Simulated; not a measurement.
# Density of states of liquid mixture of dimethyl sulfoxide and H₂O at 300 K

Liquid mixture of dimethyl sulfoxide and H₂O at 300 K. The cell, 89 atoms, is a snapshot of molecular dynamics with a classical force field. Calculated with the PBE functional (a plane-wave cutoff of 420 eV and the Γ point alone). The curves show what each element contributes.

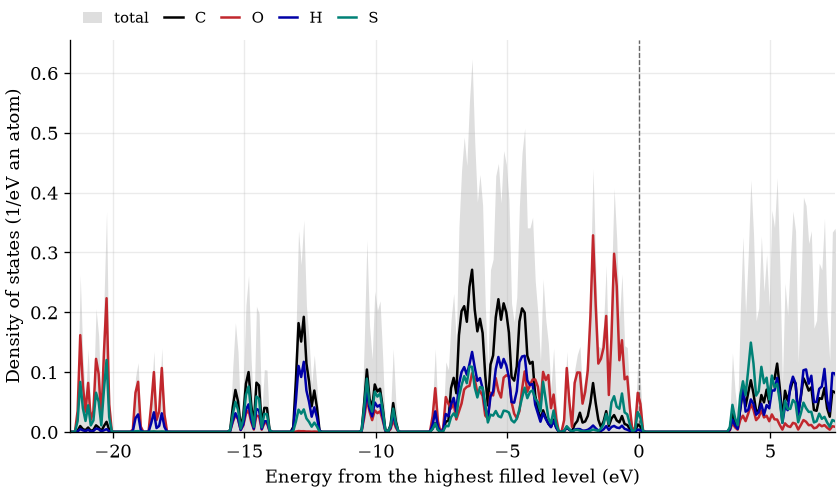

Filled and empty levels are 3.6 eV apart. Only the Γ point was run; other k-points may narrow this a little. The uppermost 1.5 eV of filled states are mostly O p (about 70 %), then S p (15 %). In the first eV above the gap, S p has the largest share (about 30 %). The coloured curves come from projections on atomic orbitals, which miss part of the empty states. PBE as a rule gives too small a gap. Another cell of the same composition would give somewhat different levels, above all at the edges of the gap, where single levels can stand apart from the rest.

Measured cost: 10 s on 4 threads of Arm Neoverse V1, shared host (SCF and DOS, PBE+D4, H54C16S8O11, 89 atoms, k-mesh 1×1×1, cutoff 420 eV).
